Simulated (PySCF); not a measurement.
## Electronic structure of C₆H₁₁O₂P in real space

Input file:

```
{"job": {"kind": "nmr", "xc": "PBE0", "basis": "pcSseg-1"}, "charge": 0, "multiplicity": 1}
C      2.779304     0.463179    -0.963405
C      1.709960     0.850310     0.016053
O      1.398249     1.991463     0.255053
C      0.973982    -0.302614     0.683758
P     -0.204654    -1.064178    -0.483996
O      0.433080    -1.777830    -1.634896
C     -1.722825    -1.495601     0.360823
C     -1.770397    -0.194835    -0.506267
C     -2.065037     1.144716     0.117035
H      3.159220     1.353246    -1.479192
H      3.604568    -0.040385    -0.434250
H      2.369118    -0.270161    -1.678023
H      1.663541    -1.113704     0.967202
H      0.442795     0.066750     1.570577
H     -1.776584    -1.368016     1.448341
H     -2.298860    -2.350786    -0.008092
H     -2.286806    -0.370039    -1.459947
H     -1.486589     1.310159     1.036971
H     -3.134480     1.225869     0.370897
H     -1.811863     1.962310    -0.573131
```

Run with:

```sh
OMP_NUM_THREADS=1 python probes_run.py task.json out
```

Geometry: PBE0-D3(BJ)/def2-SVP.

Theory: PBE0/pcSseg-1, SCF density, gas phase, non-relativistic in PySCF.

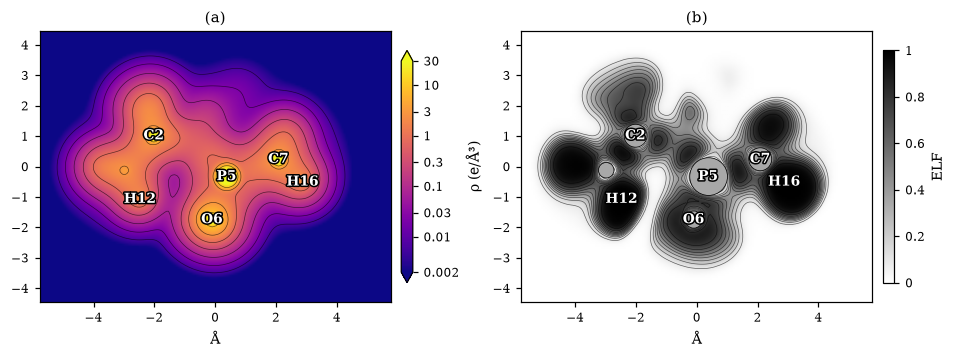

Figure 1. (a) total electron density; (b) electron localisation function on the plane of atoms P5, C7 and H16. Grey discs cover the atomic cores in the ELF map.

Describe what can be read from this map.

- The plane passes through C, P, O and H nuclei.
- P–O (1.50 Å): the density is about 1.8 e/Å³ at the midpoint; the ELF peaks at about 0.80 between the atoms (a polar covalent bond).
- C–P (1.79 Å): the density is about 1.2 e/Å³ at the midpoint; the ELF peaks at about 0.85 between the atoms: localised, covalent bonding.
- C–H (1.10 Å): the density is about 1.9 e/Å³ at the midpoint; the ELF climbs to about 1 towards the hydrogen, as it does in any bond to H: a covalent bond by its length.
- The ELF also peaks beside O6, away from the bonds: lone-pair regions.

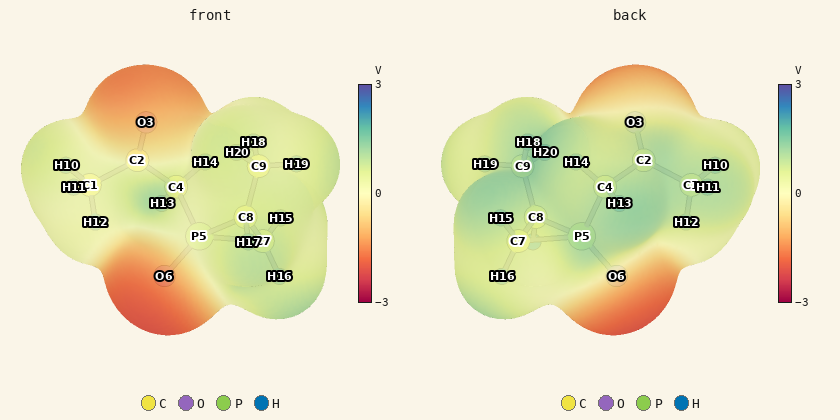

Figure 2. The molecular electrostatic potential painted on the density surface at 0.002 e/bohr³, seen from the front and from behind; red is negative and blue positive.

Where is the surface potential most negative and most positive?

The most negative region (about −2.0 V, or −46 kcal/mol for a unit charge) lies over O6, the most positive (about +1.4 V, or +32 kcal/mol for a unit charge) over H14 and H15. O6 is a likely acceptor of a hydrogen bond.

Cost: the PBE0/pcSseg-1 NMR shielding run behind this (20 atoms in its input) needed 35 s (wall time) on one thread of Intel Xeon 6975P-C, with a peak memory of 0.96 GiB. The host was shared with other jobs, which can slow a run.
